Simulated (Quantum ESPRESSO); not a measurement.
# 1T-ZrSSe, 1 layer, stepped through biaxial strain, part 5 of 9

Wanted: a table for 1T-ZrSSe, 1 layer against biaxial strain, and what can be fitted to it.

Quantum ESPRESSO 7.5; plane-wave DFT, PBE, GBRV ultrasoft pseudopotentials.

So far. Step 3 (Relaxing the ions, -4 %): The relaxation lowers the energy by 18 meV an atom. Step 6 (Bands along a path, -4 %): Along this path the valence top lies at Γ and the conduction bottom at M.

**7. Ground state, -4 %**

Level of this step: plane-wave DFT, PBE, PseudoDojo fully relativistic norm-conserving pseudopotentials (Quantum ESPRESSO 7.5).

m0.soc.in reads:

```
&control
  prefix = 'm0.soc'
  outdir = './out'
  pseudo_dir = './pseudo'
  calculation = 'scf'
  tprnfor = .true.
/
&system
  ibrav = 0
  nat = 3
  ntyp = 3
  ecutwfc = 78
  ecutrho = 312
  occupations = 'smearing'
  smearing = 'fd'
  degauss = 0.002
  noncolin = .true.
  lspinorb = .true.
  nbnd = 40
/
&electrons
  conv_thr = 1e-07
  mixing_beta = 0.4
  electron_maxstep = 120
  mixing_mode = 'plain'
/
ATOMIC_SPECIES
  Se  78.9710  Se.dojo-fr-pbe-0.4-standard.upf
  Zr  91.2240  Zr.dojo-fr-pbe-0.4-standard.upf
  S   32.0600  S.dojo-fr-pbe-0.4-standard.upf
CELL_PARAMETERS angstrom
  3.59046325632000 0.00000000000000 0.00000000000000
  -1.79523162816000 3.10943239200000 0.00000000000000
  0.00000000000000 0.00000000000000 18.30225778000000
ATOMIC_POSITIONS crystal
  Se  0.666666666700 0.333333333300 0.413654899600
  Zr  0.000000000000 0.000000000000 0.506625287800
  S   0.333333333300 0.666666666700 0.586470445900
K_POINTS automatic
  6 6 1 0 0 0
```

On the command line:

```bash
$ OMP_NUM_THREADS=1 mpirun -n 4 pw.x -nk 2 -in m0.soc.in > m0.soc.out
```

The program printed:

```text
[banner, memory and clock lines left out]
Program PWSCF v.7.5 starts
[citation notice left out]

[...]
Message from routine setup:
[...]
bravais-lattice index     =            0
     lattice parameter (alat)  =       6.7850  a.u.
     unit-cell volume          =    1378.9003 (a.u.)^3
     number of atoms/cell      =            3
     number of atomic types    =            3
     number of electrons       =        34.00
     number of Kohn-Sham states=           40
     kinetic-energy cutoff     =      78.0000  Ry
     charge density cutoff     =     312.0000  Ry
     scf convergence threshold =      1.0E-07
     mixing beta               =       0.4000
     number of iterations used =            8  plain     mixing
     Exchange-correlation= PBE
                           (   1   4   3   4   0   0   0)
     Non magnetic calculation with spin-orbit

[...]
PseudoPot. # 1 for Se read from file:
     ./pseudo/Se.dojo-fr-pbe-0.4-standard.upf
     Pseudo is Norm-conserving + core correction, Zval = 16.0
     Generated using ONCVPSP code by D. R. Hamann
     Using radial grid of 1214 points, 10 beta functions with:
                l(1) =   0
                l(2) =   0
                l(3) =   1
                l(4) =   1
                l(5) =   1
                l(6) =   1
                l(7) =   2
                l(8) =   2
                l(9) =   2
               l(10) =   2

     PseudoPot. # 2 for Zr read from file:
     ./pseudo/Zr.dojo-fr-pbe-0.4-standard.upf
     Pseudo is Norm-conserving + core correction, Zval = 12.0
     Generated using ONCVPSP code by D. R. Hamann
     Using radial grid of 1622 points, 10 beta functions with:
                l(1) =   0
                l(2) =   0
                l(3) =   1
                l(4) =   1
                l(5) =   1
                l(6) =   1
                l(7) =   2
                l(8) =   2
                l(9) =   2
               l(10) =   2

     PseudoPot. # 3 for S  read from file:
     ./pseudo/S.dojo-fr-pbe-0.4-standard.upf
     Pseudo is Norm-conserving + core correction, Zval =  6.0
     Generated using ONCVPSP code by D. R. Hamann
     Using radial grid of 1146 points, 10 beta functions with:
                l(1) =   0
                l(2) =   0
                l(3) =   1
                l(4) =   1
                l(5) =   1
                l(6) =   1
                l(7) =   2
                l(8) =   2
                l(9) =   2
               l(10) =   2

     atomic species   valence    mass     pseudopotential
     Se               16.00    78.97100     Se( 1.00)
     Zr               12.00    91.22400     Zr( 1.00)
     S                 6.00    32.06000     S ( 1.00)

      6 Sym. Ops. (no inversion) found

[...]
number of k points=     7  Fermi-Dirac smearing, width (Ry)=  0.0020
[...]
Dense  grid:   127953 G-vectors     FFT dimensions: (  40,  40, 200)

     Initial potential from superposition of free atoms

     starting charge      33.9975, renormalised to      34.0000

     negative rho (up, down):  1.398E-05 0.000E+00
     Starting wfcs are   46 randomized atomic wfcs

     per-process dynamical memory:   126.0 Mb

     Self-consistent Calculation

     iteration #  1     ecut=    78.00 Ry     beta= 0.40
     Davidson diagonalization with overlap
     ethr =  1.00E-02,  avg # of iterations =  2.0

     Threshold (ethr) on eigenvalues was too large:
     Diagonalizing with lowered threshold

     Davidson diagonalization with overlap
     ethr =  3.94E-04,  avg # of iterations =  2.3

     negative rho (up, down):  5.214E-06 0.000E+00

     total energy              =    -366.03201015 Ry
     estimated scf accuracy    <       0.14265410 Ry

     iteration #  2     ecut=    78.00 Ry     beta= 0.40
[...]
negative rho (up, down):  1.891E-06 0.000E+00

[...]
total energy              =    -366.04553137 Ry
     estimated scf accuracy    <       0.02284914 Ry

     iteration #  3     ecut=    78.00 Ry     beta= 0.40
[...]
negative rho (up, down):  7.939E-07 0.000E+00

[...]
total energy              =    -366.05091095 Ry
     estimated scf accuracy    <       0.00919397 Ry

     iteration #  4     ecut=    78.00 Ry     beta= 0.40
[...]
negative rho (up, down):  3.658E-07 0.000E+00

[...]
total energy              =    -366.05200047 Ry
     estimated scf accuracy    <       0.00177220 Ry

     iteration #  5     ecut=    78.00 Ry     beta= 0.40
[...]
total energy              =    -366.05203924 Ry
     estimated scf accuracy    <       0.00229432 Ry

     iteration #  6     ecut=    78.00 Ry     beta= 0.40
[...]
total energy              =    -366.05235240 Ry
     estimated scf accuracy    <       0.00024445 Ry

     iteration #  7     ecut=    78.00 Ry     beta= 0.40
[...]
total energy              =    -366.05239644 Ry
     estimated scf accuracy    <       0.00001208 Ry

     iteration #  8     ecut=    78.00 Ry     beta= 0.40
[...]
total energy              =    -366.05239984 Ry
     estimated scf accuracy    <       0.00000152 Ry

     iteration #  9     ecut=    78.00 Ry     beta= 0.40
[...]
total energy              =    -366.05240014 Ry
     estimated scf accuracy    <       0.00000022 Ry

     iteration # 10     ecut=    78.00 Ry     beta= 0.40
[...]
End of self-consistent calculation

          k = 0.0000 0.0000 0.0000 ( 16117 PWs)   bands (ev):

   -49.8541 -49.8541 -47.9969 -47.9969 -47.9900 -47.9900 -47.1049 -47.1049
   -47.1007 -47.1007 -47.0936 -47.0936 -29.0454 -29.0454 -27.3416 -27.3416
   -27.2200 -27.2200 -13.8050 -13.8050 -12.8194 -12.8194  -5.1229  -5.1229
    -3.4240  -3.4240  -3.3798  -3.3798  -2.2207  -2.2207  -0.6446  -0.6446
    -0.4195  -0.4195   0.6019   0.6019   0.6089   0.6089   1.0273   1.0273

          k = 0.0000 0.1925 0.0000 ( 16091 PWs)   bands (ev):

   -49.8481 -49.8481 -47.9967 -47.9967 -47.9900 -47.9898 -47.1046 -47.1046
   -47.1006 -47.1006 -47.0936 -47.0934 -29.0681 -29.0644 -27.3564 -27.3493
   -27.2682 -27.2665 -13.5212 -13.5182 -12.8028 -12.7979  -4.7456  -4.7448
    -4.0818  -4.0490  -3.3008  -3.2965  -2.3922  -2.2943  -1.7615  -1.5940
    -1.2133  -1.1880   0.4587   0.4610   1.3997   1.4124   1.5578   1.5588

[...]
the Fermi energy is    -0.4084 ev

!    total energy              =    -366.05240016 Ry
     estimated scf accuracy    <       0.00000006 Ry
     smearing contrib. (-TS)   =      -0.00020582 Ry
     internal energy E=F+TS    =    -366.05219434 Ry

     The total energy is F=E-TS. E is the sum of the following terms:
     one-electron contribution =   -1352.85473950 Ry
     hartree contribution      =     674.18958405 Ry
     xc contribution           =     -74.86991027 Ry
     ewald contribution        =     387.48287137 Ry

     convergence has been achieved in  10 iterations

     Forces acting on atoms (cartesian axes, Ry/au):

     atom    1 type  1   force =     0.00000000    0.00000000   -0.00090973
     atom    2 type  2   force =     0.00000000   -0.00000000   -0.00002835
     atom    3 type  3   force =     0.00000000    0.00000000    0.00093808

     Total force =     0.001307     Total SCF correction =     0.001971
     SCF correction compared to forces is large: reduce conv_thr to get better values

[...]
```

Elapsed: 57 s, on 4 MPI ranks of Arm Neoverse V1, shared host; peak memory 0.95 GiB; 3.8 min of CPU time.

Numbers from this step:

| Property | Result |
| --- | --- |
| free energy | -4980.3966 eV |
| energy at zero smearing | -4980.3952 eV |
| Fermi energy | -0.4084 eV |
| valence top, on the run's zero | -0.4195 eV |
| conduction bottom, on the run's zero | -0.3574 eV |
| gap by band count | 0.06219 eV |

**8. Band structure, -4 %**

m0.soc.bands.in reads:

```
&control
  prefix = 'm0.soc.bands'
  outdir = './out'
  pseudo_dir = './pseudo'
  calculation = 'bands'
/
&system
  ibrav = 0
  nat = 3
  ntyp = 3
  ecutwfc = 78
  ecutrho = 312
  occupations = 'smearing'
  smearing = 'fd'
  degauss = 0.002
  noncolin = .true.
  lspinorb = .true.
  nbnd = 40
/
&electrons
  conv_thr = 1e-07
  mixing_beta = 0.4
  electron_maxstep = 120
  mixing_mode = 'plain'
/
ATOMIC_SPECIES
  Se  78.9710  Se.dojo-fr-pbe-0.4-standard.upf
  Zr  91.2240  Zr.dojo-fr-pbe-0.4-standard.upf
  S   32.0600  S.dojo-fr-pbe-0.4-standard.upf
CELL_PARAMETERS angstrom
  3.59046325632000 0.00000000000000 0.00000000000000
  -1.79523162816000 3.10943239200000 0.00000000000000
  0.00000000000000 0.00000000000000 18.30225778000000
ATOMIC_POSITIONS crystal
  Se  0.666666666700 0.333333333300 0.413654899600
  Zr  0.000000000000 0.000000000000 0.506625287800
  S   0.333333333300 0.666666666700 0.586470445900
K_POINTS crystal_b
4
  0.0000000000 0.0000000000 0.0000000000 10
  0.5000000000 0.0000000000 0.0000000000 10
  0.3333333333 0.3333333333 0.0000000000 10
  0.0000000000 0.0000000000 0.0000000000 1
```

On the command line:

```bash
$ cp -r out/m0.soc.save out/m0.soc.bands.save
$ cp out/m0.soc.xml out/m0.soc.bands.xml
$ OMP_NUM_THREADS=1 mpirun -n 4 pw.x -nk 4 -in m0.soc.bands.in > m0.soc.bands.out
```

The program printed:

```text
[banner, memory and clock lines left out]
Program PWSCF v.7.5 starts
[citation notice left out]

[...]
Message from routine setup:
[...]
bravais-lattice index     =            0
     lattice parameter (alat)  =       6.7850  a.u.
     unit-cell volume          =    1378.9003 (a.u.)^3
     number of atoms/cell      =            3
     number of atomic types    =            3
     number of electrons       =        34.00
     number of Kohn-Sham states=           40
     kinetic-energy cutoff     =      78.0000  Ry
     charge density cutoff     =     312.0000  Ry
     Exchange-correlation= PBE
                           (   1   4   3   4   0   0   0)
     Non magnetic calculation with spin-orbit

[...]
PseudoPot. # 1 for Se read from file:
     ./pseudo/Se.dojo-fr-pbe-0.4-standard.upf
     Pseudo is Norm-conserving + core correction, Zval = 16.0
     Generated using ONCVPSP code by D. R. Hamann
     Using radial grid of 1214 points, 10 beta functions with:
                l(1) =   0
                l(2) =   0
                l(3) =   1
                l(4) =   1
                l(5) =   1
                l(6) =   1
                l(7) =   2
                l(8) =   2
                l(9) =   2
               l(10) =   2

     PseudoPot. # 2 for Zr read from file:
     ./pseudo/Zr.dojo-fr-pbe-0.4-standard.upf
     Pseudo is Norm-conserving + core correction, Zval = 12.0
     Generated using ONCVPSP code by D. R. Hamann
     Using radial grid of 1622 points, 10 beta functions with:
                l(1) =   0
                l(2) =   0
                l(3) =   1
                l(4) =   1
                l(5) =   1
                l(6) =   1
                l(7) =   2
                l(8) =   2
                l(9) =   2
               l(10) =   2

     PseudoPot. # 3 for S  read from file:
     ./pseudo/S.dojo-fr-pbe-0.4-standard.upf
     Pseudo is Norm-conserving + core correction, Zval =  6.0
     Generated using ONCVPSP code by D. R. Hamann
     Using radial grid of 1146 points, 10 beta functions with:
                l(1) =   0
                l(2) =   0
                l(3) =   1
                l(4) =   1
                l(5) =   1
                l(6) =   1
                l(7) =   2
                l(8) =   2
                l(9) =   2
               l(10) =   2

     atomic species   valence    mass     pseudopotential
     Se               16.00    78.97100     Se( 1.00)
     Zr               12.00    91.22400     Zr( 1.00)
     S                 6.00    32.06000     S ( 1.00)

      6 Sym. Ops. (no inversion) found

[...]
number of k points=    31  Fermi-Dirac smearing, width (Ry)=  0.0020
[...]
Dense  grid:   127953 G-vectors     FFT dimensions: (  40,  40, 200)

     The potential is recalculated from file :
     ./out/m0.soc.bands.save/charge-density

     Starting wfcs are   46 randomized atomic wfcs

     Band Structure Calculation
     Davidson diagonalization with overlap

     ethr =  2.94E-10,  avg # of iterations = 29.5

     End of band structure calculation

          k = 0.0000 0.0000 0.0000 ( 16117 PWs)   bands (ev):

   -49.8553 -49.8553 -47.9948 -47.9948 -47.9879 -47.9879 -47.1027 -47.1027
   -47.0986 -47.0986 -47.0915 -47.0915 -29.0467 -29.0467 -27.3429 -27.3429
   -27.2213 -27.2213 -13.8063 -13.8063 -12.8206 -12.8206  -5.1245  -5.1245
    -3.4265  -3.4265  -3.3823  -3.3823  -2.2212  -2.2212  -0.6448  -0.6448
    -0.4198  -0.4198   0.6004   0.6004   0.6075   0.6075   1.0261   1.0261

          k = 0.0500 0.0289 0.0000 ( 16161 PWs)   bands (ev):

   -49.8548 -49.8547 -47.9948 -47.9948 -47.9880 -47.9879 -47.1027 -47.1027
   -47.0986 -47.0986 -47.0915 -47.0915 -29.0493 -29.0480 -27.3446 -27.3426
   -27.2266 -27.2265 -13.7793 -13.7785 -12.8199 -12.8179  -5.0879  -5.0873
    -3.5267  -3.5019  -3.3905  -3.3861  -2.1365  -2.1265  -0.8555  -0.8270
    -0.5991  -0.5914   0.6487   0.6493   0.7319   0.7341   1.0866   1.0963

[...]
```

It took 2.2 min on 4 MPI ranks; peak memory 0.97 GiB; 8.9 min of CPU time.

This step gave:

| Item | Value |
| --- | --- |
| valence top, on the run's zero | -0.4198 eV |
| conduction bottom, on the run's zero | -0.3588 eV |
| gap by band count | 0.06101 eV |

Band numbers count within the set of bands kept for display. Electronic bands along the path, in eV, zero at the highest filled level of the SCF mesh; v1 is the highest filled band, c1 the lowest empty one:

```
point     v4     v3     v2     v1    c1    c2    c3    c4
    Γ  -0.23  -0.23   0.00   0.00  1.02  1.02  1.03  1.03
    M  -1.96  -1.96  -1.16  -1.16  0.06  0.06  2.93  2.93
    K  -2.56  -2.47  -2.43  -2.40  2.03  2.04  2.18  2.26
    Γ  -0.23  -0.23   0.00   0.00  1.02  1.02  1.03  1.03
```

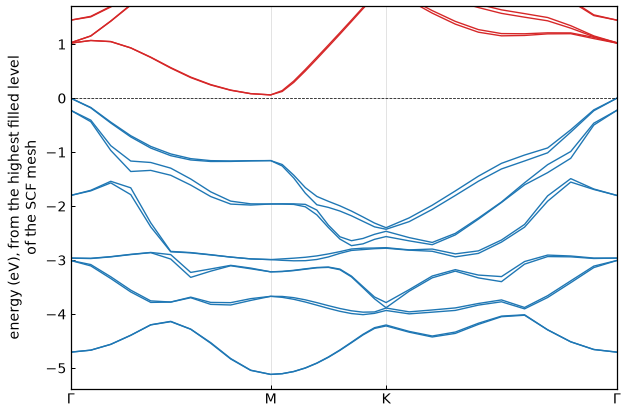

Electronic bands along the path; lines of filled and empty bands in two colours.

An edge by band count lies at the Fermi level or within reach of the smearing, so that band is partly filled.

Along this path the valence top lies at Γ and the conduction bottom at M.

(Part 5 of 9 ends here.)

[Logs are printed without paths, hosts, clocks, repeated set-up lines and the standing remarks that a program may print on its own settings, such as how far it seeks lower states.]

[Hosts, paths, dates, database ids (printed as entryN), source tags and the programs' standing remarks are cut or masked in the printed files.]

[Maps of the electrostatic potential energy from the unnamed code leave out the sawtooth potential of an applied field or a dipole correction, so their vacuum need not be flat; planar profiles and work functions include it.]
